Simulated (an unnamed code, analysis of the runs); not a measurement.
# Scatterers in a linear Fe chain, part 4 of 6

Aim: how strongly do single defects scatter electrons in this chain?

unnamed code; DFT PBEsol, plane waves, PAW; relaxation of a chain's period (the session's first sound run).

So far. Step 3 (The perfect wire): At the computed energy nearest the Fermi level there are 1 spin-up and 5 spin-down channels, and the thermal average gives 3.00 G₀. Step 4 (Relaxing the junction, 13 atoms): The largest force component on a free atom ends at 0.018 eV/Å, under the limit of 0.03. The first Ta ends nearest to Fe at 1.91 Å and Fe at 2.67 Å; its sphere holds -0.41 μB. 2 atoms of the wire itself, hydrogen apart, moved by over 0.45 Å, up to 0.55 Å.

### Step 5. The open system, 13 atoms

This step: DFT PBEsol, plane waves, PAW; transmission of a junction in a chain (unnamed code).

The cell is now read as a scatterer between two semi-infinite leads, named by two sites one period apart. The scattering states in its self-consistent potential are matched to the leads' states at each energy. One point across is taken, as for a wire in vacuum.

Contents of input.yaml:

```yaml
crystal:
  lattice:
    - [7.5, 0.0, 0.0]
    - [0.0, 7.5, 0.0]
    - [0.0, 0.0, 30.2699369149]
  atoms:
    - { symbol: Fe, position: [0.5, 0.5, 0.0], spin: 2.91 }
    - { symbol: Fe, position: [0.5, 0.5, 0.073446665], spin: 2.91 }
    - { symbol: Fe, position: [0.5, 0.5, 0.14689333], spin: 2.91 }
    - { symbol: Fe, position: [0.5, 0.5, 0.220339995], spin: 2.91 }
    - { symbol: Fe, position: [0.5, 0.5, 0.3119393798], spin: 1.04 }
    - { symbol: Ta, position: [0.5, 0.5, 0.3751188693], spin: -0.41 }
    - { symbol: Fe, position: [0.5, 0.5, 0.4632766675], spin: 2.74 }
    - { symbol: Ta, position: [0.5, 0.5, 0.5514344656], spin: -0.41 }
    - { symbol: Fe, position: [0.5, 0.5, 0.6146139552], spin: 1.04 }
    - { symbol: Fe, position: [0.5, 0.5, 0.70621334], spin: 2.91 }
    - { symbol: Fe, position: [0.5, 0.5, 0.779660005], spin: 2.91 }
    - { symbol: Fe, position: [0.5, 0.5, 0.85310667], spin: 2.91 }
    - { symbol: Fe, position: [0.5, 0.5, 0.926553335], spin: 2.91 }
magnetization:
  spin_polarized: true
kpoints:
  mp_grid: { grid: [1, 1, 4] }
scf:
  occupations: { method: fermi_dirac, width: 0.05 }
hamiltonian:
  xc: pbesol
output:
  transmission:
    e_range: [-2, 2]
    de: 0.035
    kmesh: [1, 1]
    reduced_basis: true
    leads: [[12, 0]]
  dos: { projected: true, e_range: [-4, 3] }
  write_potential: true
  write_density: true
  volumetric_format: npy
  elf: true
```

Launch:

```sh
> dft run input.yaml --threads 4 --pin off --max-ram 8192MiB --backend cpu --events-out ev --progress --plain --runs-dir out
```

Numbers of over 12 decimals in the logs are rounded to 6 here.

Log:

```text
[...]
Crystal: 13 atoms, lattice volume = 1702.684 Å³
Basis set: ecut = 420 eV, 33317 PW (Γ)
Bands: 139, of which v1, the nominal top of the filled ones, is band 101 counted from 1 (100 counted from 0)
Symmetry: 16 space group operations
[...]
k-points: 3 of 4
[...]
Starting moments: Σ|m| = 28.92 μB on 13 of 13 sites
[...]
SCF iter   1: F=—  HF=-68486.321414 eV  |F-HF|=—  |Δ(HF+E_count)|=         —  Δρ=2.79e-2 (↑2.79e-2 ↓2.15e-2)  dr2=3.09e1  dr2_m=5.53e0  M=30.442 μB ∫|m|=33.014 μB  β_m=0.30  ethr=3.10e-3  ⟨swp⟩=8.8  Hψ=3346  notcnv=0  defer=5
[...]
SCF iter  18: F=-68499.868493 eV  HF=-68499.868493 eV  |F-HF|=8.55e-8  |Δ(HF+E_count)|=   5.17e-9  Δρ=1.72e-6 (↑3.05e-7 ↓1.72e-6)  dr2=9.20e-8  dr2_m=9.19e-9  M=28.935 μB ∫|m|=35.009 μB  ethr=1.39e-11  ⟨swp⟩=12.0  Hψ=3038  notcnv=0
SCF 1 converged in 18 iterations: F = -68499.868493 eV  dr2 = 9.20e-8
[...]
transmission: 76 of 456 steps passed
transmission: 114 of 456 steps passed
[...]
transmission: 456 of 456 steps passed
WARN: The output density's exchange-correlation potential varies sharply where the density is thin. Do not read a vacuum level from v_tot or v_xc, or from such a field of the output density. On a cell that repeats whose density bears no net charge and no dipole along the vacuum's axis use v_es (v_loc + v_h of the components); under efield.dipole_correction with no amplitude use v_es + v_field, which holds any externa [...]
SCF converged after 18 iterations
Magnetization: 28.9351 μB (115.4676 up, 86.5324 down)
Absolute magnetization: 35.0092 μB (∫|ρ↑−ρ↓|, with the PAW one-centre terms)
[...]
Per-site moments (μB) at R_I (Å): [(2.923814, 0.917081), (2.918503, 0.917081), (2.912913, 0.917081), (2.987209, 0.917081), (1.034466, 0.788881), (-0.407211, 0.788881), (2.734281, 1.100769), (-0.407211, 0.788881), (1.034466, 0.788881), (2.987209, 0.917081), (2.912913, 0.917081), (2.918503, 0.917081), (2.923814, 0.917081)]
Free energy (F): -68499.868493 eV
[...]
Internal energy: -68499.637654 eV  (E = F + TS)
E sigma→0 (E₀):  -68499.753073 eV
Entropy (-TS):   -0.230838 eV (-17.757 meV/atom)
Fermi energy:    -1.627742 eV
[...]
--- Band table (eV; the first three rows and the last of 6) ---
  k-point 0 ↑: bands = [... 97 lower, -3.7492, -3.7492, -3.5287, -3.5270, -3.4879, -3.4853, -3.4702, -3.4702, ... 34 higher]
  k-point 1 ↑: bands = [... 97 lower, -3.7412, -3.7399, -3.5287, -3.5270, -3.4879, -3.4853, -3.4743, -3.4743, ... 34 higher]
  k-point 2 ↑: bands = [... 97 lower, -3.7334, -3.6411, -3.5452, -3.5287, -3.5270, -3.4879, -3.4853, -3.4785, ... 34 higher]
  k-point 2 ↓: bands = [... 97 lower, -1.2483, -1.2136, -1.1582, -1.1564, -1.1522, -1.1522, -1.1160, -1.0391, ... 34 higher]
--- Transmission ---
  basis      : 497 plane waves across, 38 finite elements along
  points     : 1, standing for a mesh of 1 x 1
[...]
crystal 0  : Fe1, at the sites [12, 0], period 2.2232 Å, over 17.79 Å; its Hamiltonian steps by up to 47.6 meV: too much for a lead, lay more layers or, if its atoms are ordered, name the step of that order
[...]
filled         : 13.7 meV over the level at which it is neutral
    channels       : 1.000000e0 up, 5.000000e0 down
[...]
junction   : crystal 0 to crystal 0, -0.41 to 27.63 Å
    transmission   : 9.842821e-1 up, 8.903581e-1 down
    error estimate : 4.210461e-5 up, 1.630721e-4 down from the reduction of the transverse basis, at the most 2.974853e-3 at 1.465000 eV
    conductance    : 1.2579e14 S/m² at 300 K (1.2708e14 on every other energy)
    error estimate : 1.0 % from the energy spacing and 0.0 % from band edges of the leads and from resonances (wavevectors taken as independent; lower de), 0.0 % from the reduction of the transverse basis, 8.3 % from the steps of its leads' Hamiltonians or their offsets (lay more layers), 1.1 % from the distance to neutral
    resistance     : 2.3706e-4 Ω µm² beyond half of each lead's own
```

Elapsed: 2.1 min, on 4 threads of Arm Neoverse V2, shared host; peak memory 4.6 GiB; 7.8 min of CPU time.

This step gave:

* energy at zero smearing: -68499.7531 eV
* total moment: 28.94 μB
* absolute moment: 35.01 μB
* transmission at the energy nearest the Fermi level, spin up: 0.9843
* transmission at the energy nearest the Fermi level, spin down: 0.8904
* step of the lead's Hamiltonian: 47.6 meV
* conductance of the junction: 0.9132 G₀

The transmission by energy, zero at the Fermi level:

```csv
energy (eV),spin up,spin down
-2.000,0.738,0.185
-1.790,0.858,0.257
-1.615,0.857,0.349
-1.405,0.816,0.499
-1.195,0.791,0.668
-0.985,0.843,0.796
-0.810,0.915,0.843
-0.600,0.965,1.08
-0.390,0.986,0.804
-0.215,0.990,0.733
-0.005,0.984,0.890
0.205,0.966,0.769
0.415,0.942,1.21
0.590,0.942,1.45
0.660,0.955,2.62
0.800,0.999,1.43
1.010,0.368,1.46
1.185,0.0212,1.59
1.360,0.388,2.44
1.395,1.20,2.42
1.500,2.97,1.87
1.605,2.00,1.06
1.815,1.01,0.520
```

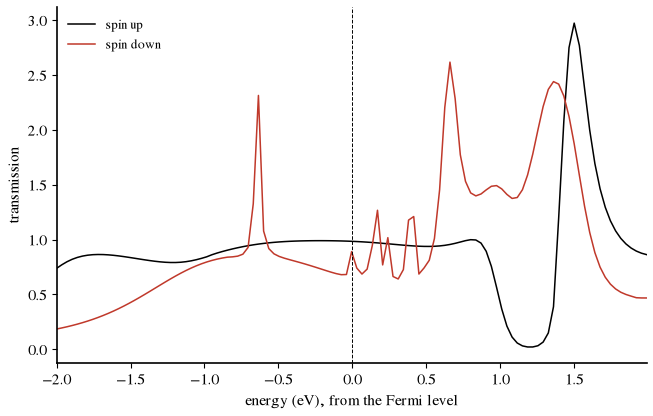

Transmission, plotted against energy.

The open channels of the lead by energy, zero at the Fermi level:

```csv
energy (eV),spin up,spin down
-2.0000,4,1
-1.7550,4,1
-1.5100,4,1
-1.2650,4,3
-0.9850,4,3
-0.7400,1,4
-0.4950,1,4
-0.2500,1,4
-0.0050,1,5
0.2400,1,6
0.4850,1,6
0.7650,1,5
1.0100,1,5
1.2550,1,4
1.5000,3,4
1.7450,3,4
```

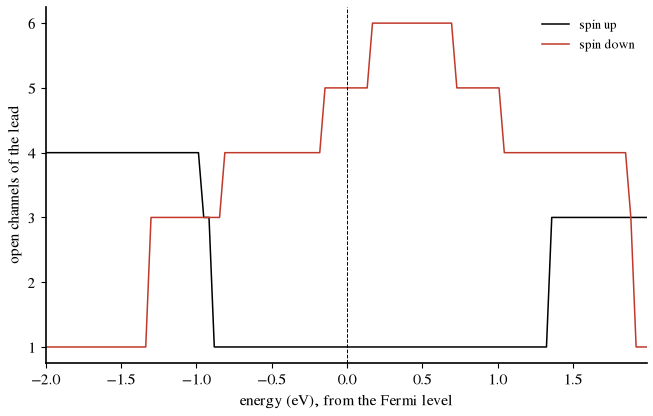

Open channels of the lead against energy.

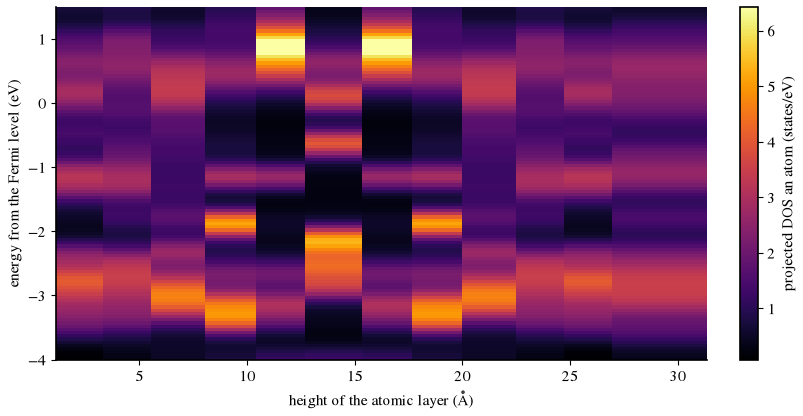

Projected DOS an atom over height of the atomic layer and energy from the Fermi level. Layers: Fe Fe Fe Fe Ta Fe Ta Fe Fe Fe Fe Fe Fe (hydrogen named only where alone); broadened by a Gaussian of 0.15 eV, since few k-points sample the long cell.

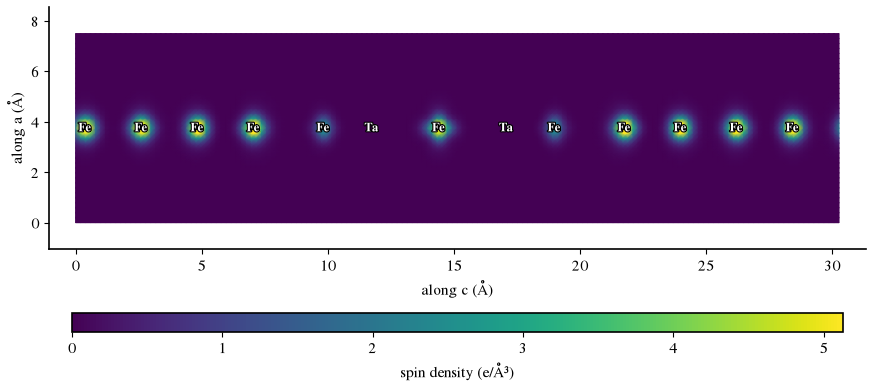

Spin density in the ca plane at fractional y = 0.500, with atoms of Fe and Ta within 0.2 Å of it.

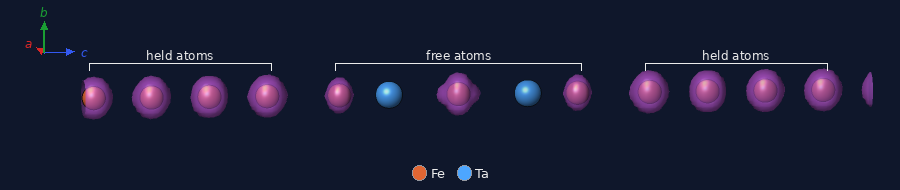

Surface of spin density = 0.3 e/Å³, which holds about 70 % of the integral of its size.

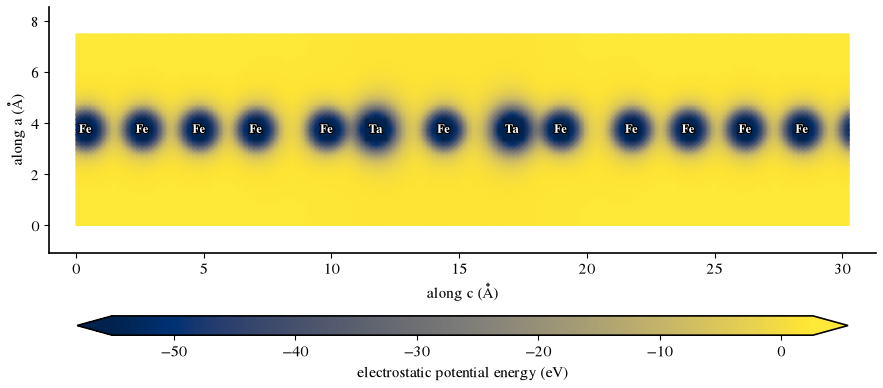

Electrostatic potential energy in the ca plane at fractional y = 0.500, with atoms of Fe and Ta within 0.2 Å of it. With pseudopotentials it is smooth inside the atoms' cores, unlike the true potential.

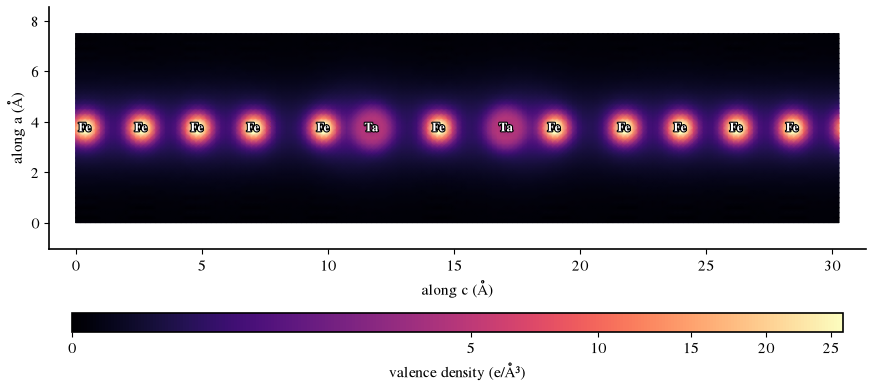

Valence density in the ca plane at fractional y = 0.500, with atoms of Fe and Ta within 0.2 Å of it. It is the smooth field of the valence electrons, not physical close to the nuclei. The colour scale is stretched toward low values.

By hand: the program gives 1.2579 × 10^14 S/m² over the cell's cross-section of 56.25 Å² = 5.625 × 10^-19 m², so one cell conducts 7.076 × 10^-5 S. Divided by G0 = 2e²/h = 7.748 × 10^-5 S this is 0.913 G0, a resistance of 14.1 kΩ.

The conductance is 0.913 G₀, with 1 spin-up and 5 spin-down channels open in the lead. The lead's Hamiltonian steps by 47.6 meV, which the program calls too much for a lead. The largest term of the program's error estimate is 8 %.

### Step 6. Conductance and thermopower from T(E), 13 atoms

This step: Landauer integrals over the computed T(E), interpolated linearly between its energies (analysis of the runs above).

Conductance and thermopower are moments of T(E) over the thermal window; sliding the window along E stands for a gate that leaves T(E) rigid.

Numbers from this step:

- conductance at 300 K, interpolated from T(E): 0.8753 G₀
- thermopower at 300 K: -1.137 μV/K
- Lorenz number over L0: 0.9818
- spin polarisation of the transmission: 6.207 %

T(E) held rigid; rough near sharp steps of T(E). The conductance at 300 K by shift of the leads' level:

```csv
shift of the leads' level (eV),conductance at 300 K (G₀)
-1.50,0.631
-1.25,0.709
-1.00,0.813
-0.75,0.928
-0.50,0.925
-0.25,0.869
0.00,0.875
0.25,0.900
0.50,0.908
0.75,1.36
1.00,0.949
1.25,1.01
1.50,2.24
```

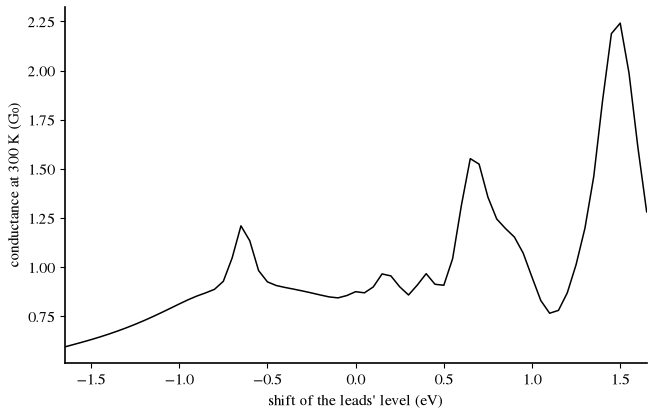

Conductance at 300 K, plotted against shift of the leads' level.

T(E) held rigid; rough near sharp steps of T(E). The thermopower at 300 K by shift of the leads' level:

```csv
shift of the leads' level (eV),thermopower at 300 K (μV/K)
-1.50,-3.06
-1.25,-3.78
-1.00,-3.89
-0.75,-11.6
-0.50,5.73
-0.25,1.71
0.00,-1.14
0.25,8.10
0.50,-10.7
0.75,15.0
1.00,18.8
1.25,-23.9
1.50,6.82
```

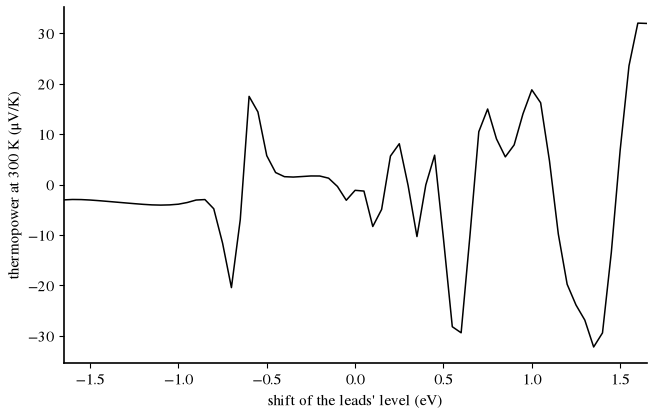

Thermopower at 300 K against shift of the leads' level.

The two levels move by half the bias each and T(E) is held rigid. The current from the zero-bias T(E) by bias:

```csv
bias (V),current from the zero-bias T(E) (μA)
0.000,0
0.100,6.74
0.200,13.4
0.300,20.3
0.400,27.4
0.500,34.3
0.600,41.1
0.700,47.9
0.800,55.0
0.900,62.2
1.000,69.2
1.100,76.6
1.200,85.2
1.300,95.5
1.400,106
1.500,115
1.600,124
1.700,132
1.800,140
1.900,147
2.000,155
```

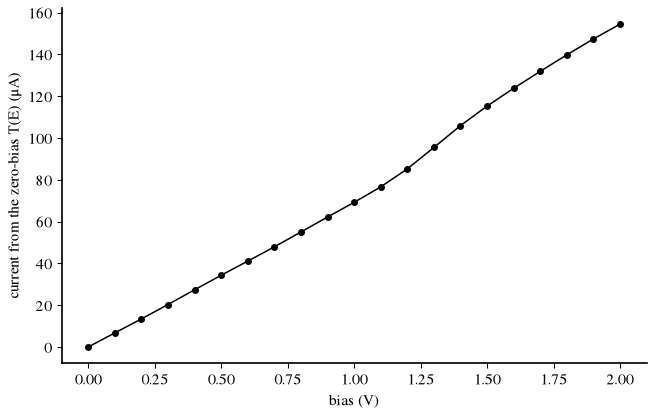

Current from the zero-bias T(E) against bias.

By hand, Mott's formula: S = −(π²k²T/3e) d ln T/dE, and π²k²T/3e = 7.33 μV/K × eV at 300 K. The computed T is 1.67 at -0.075 eV and 1.67 at +0.065 eV (both spins added), so d ln T/dE ≈ -0.00917 per eV and S ≈ 0.0672 μV/K, against -1.14 from the integrals. The signs differ: ln T is not straight over the thermal window, so the sign is not firm.

The thermopower is -1.14 μV/K. The Lorenz ratio is 0.98, where the Wiedemann-Franz law gives 1. Moving the level by up to 0.1 eV either way gives -8.3 to -0.37 μV/K.

(Part 4 of 6 ends here.)

[Logs are printed without paths, hosts, clocks, repeated set-up lines and the standing remarks that a program may print on its own settings, such as how far it seeks lower states.]

[Hosts, paths, dates, database ids (printed as entryN), source tags and the programs' standing remarks are cut or masked in the printed files.]
